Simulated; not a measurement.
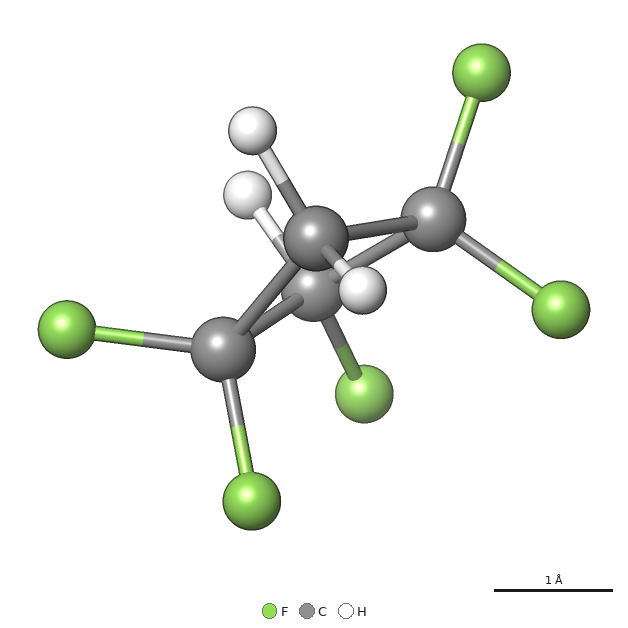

The structure as it stands in the input.

Input file:

```yaml
crystal:
  periodic: [false, false, false]
  atoms:
    - {symbol: F, position_ang: [0.803122, 0.782231, 1.949444]}
    - {symbol: C, position_ang: [-0.063627, 0.490648, 0.960803]}
    - {symbol: C, position_ang: [-0.129070, -0.962963, 0.453054]}
    - {symbol: F, position_ang: [0.987848, -1.656487, 0.730714]}
    - {symbol: F, position_ang: [-1.181308, -1.686680, 0.874548]}
    - {symbol: C, position_ang: [-0.177983, -0.459478, -0.993370]}
    - {symbol: C, position_ang: [0.306418, 0.899917, -0.478169]}
    - {symbol: F, position_ang: [1.628061, 1.082136, -0.638279]}
    - {symbol: F, position_ang: [-0.322765, 1.985888, -0.961308]}
    - {symbol: H, position_ang: [-1.068564, 0.848017, 1.205749]}
    - {symbol: H, position_ang: [0.489838, -0.963170, -1.688681]}
    - {symbol: H, position_ang: [-1.194972, -0.415258, -1.380506]}
basis:
  gaussian: {orbitals: "6-31G*"}
hamiltonian: {xc: {name: revPBE}}
md: {timestep: 2 fs, n_steps: 50, ensemble: nve, temperature: 1500, initial_velocities: maxwell_boltzmann, seed: 539}
```

It was started with:

```sh
dft run in.yaml --threads 2 --pin off --events-out ev --progress --plain --max-ram 32768MiB --backend cpu
```

Result (its end):

```
mean field -17772.67363404 eV, -653.1337093000 hartree, gradient 2.0e-5 eV, S^2 0.000000; 1 other end points of the search recorded, 0 dependent functions left out
the calculation of the forces begins
reference -17772.67365471 eV, -653.1337100599 hartree; 36, 36 occupied and 105, 105 virtual orbitals, 1420 factors
md step    50: t =   100.00 fs  T =   641.1 K  F+E_penalty+E_count = -17772.67363404 eV  E_kin = 0.828716 eV  conserved = -17771.84491785 eV  (50 SCF iters)
Total energy: -17772.67365471 eV, -653.1337100599 hartree
Atom 0 at     0.601137     0.875323     1.902044 Å, force     0.816145     0.341744     1.200064 eV/Å
Atom 1 at    -0.258521     0.524264     0.907377 Å, force     0.042175     0.128496     1.489811 eV/Å
Atom 2 at    -0.152183    -0.938009     0.429185 Å, force    -1.776926     0.167336     0.096464 eV/Å
Atom 3 at     1.083124    -1.507454     0.510470 Å, force     0.609891     0.371079    -0.017535 eV/Å
Atom 4 at    -0.965972    -1.824809     1.050443 Å, force    -0.971158    -0.423487     0.060550 eV/Å
Atom 5 at    -0.408549    -0.460157    -1.041826 Å, force     0.244040    -0.407163    -0.056828 eV/Å
Atom 6 at     0.293777     0.917145    -0.474037 Å, force    -1.019542    -2.304978    -0.498092 eV/Å
Atom 7 at     1.625775     0.788334    -0.597181 Å, force     1.089506     0.576716     0.355577 eV/Å
Atom 8 at    -0.089929     2.126195    -0.845590 Å, force    -0.461530     1.435315    -1.279723 eV/Å
Atom 9 at    -1.323063     0.891373     1.287074 Å, force     1.590141    -0.845066    -1.531715 eV/Å
Atom 10 at     0.106278    -1.357757    -1.653297 Å, force    -1.171222     2.621315     0.133782 eV/Å
Atom 11 at    -1.453900    -0.026197    -1.274398 Å, force     1.008477    -1.661307     0.047644 eV/Å
Dipole moment:    -0.393921     0.052819    -0.231380 e Å
```

The calculation finished and met its thresholds.

The run behind this (12 atoms in its input) took 2.6 min of wall time on 2 threads of AMD EPYC 7R13. The host was shared with other jobs. The program was a development build.
